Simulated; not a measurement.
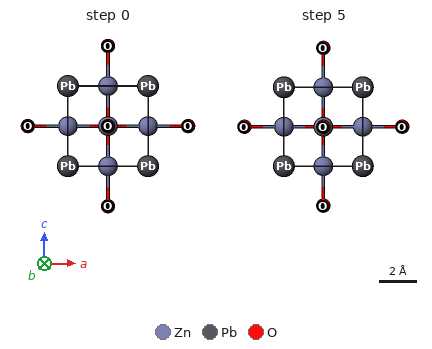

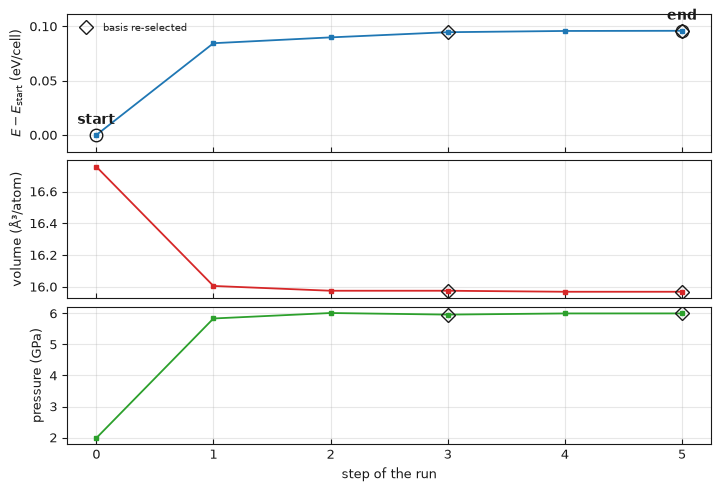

First and last geometry of a relaxation of a crystal of Zn$_{3}$PbO (a generated structure, set up in Pm-3m), with the history of the run. The picture is a ball-and-stick view of the cell of the calculation, seen along the b axis.

Case: relaxed at 6 GPa.

Computed with an electronic-structure code, DFT PBE, scalar-relativistic, plane waves, PAW. Set-up: plane-wave cutoff 420 eV; k-point mesh 8 × 8 × 8; occupations fermi dirac; smearing width 0.15 eV; target pressure 6 GPa; no spin polarisation; cell and atoms relaxed; force threshold 0.001 eV/Å; at most 60 steps.

Q: Did the run converge, and what did it change?

A: It converged. The energy rises by 95.9 meV per cell of the calculation in 3 accepted moves (5 points after the start). With the target pressure of 6 GPa, the enthalpy E + pV changes by −51.6 meV per cell of the calculation. All forces vanish by symmetry, so only the cell relaxes. The pressure goes from 1.98 to 6.00 GPa. The SCF was repeated twice at an unchanged geometry on a basis and grid sized afresh for the cell, which shifted the energy by 4.8 meV per cell of the calculation at most. No atom moves by more than 0.005 Å relative to the cell. Cell: a = b = c 4.376 → 4.306 Å (−1.6 %). Volume −4.7 %. Among the contacts that change: O–Zn 2.188 → 2.153 Å. The space group stays Pm-3m (No. 221). The run took of the order of 20 core-seconds on a shared host.
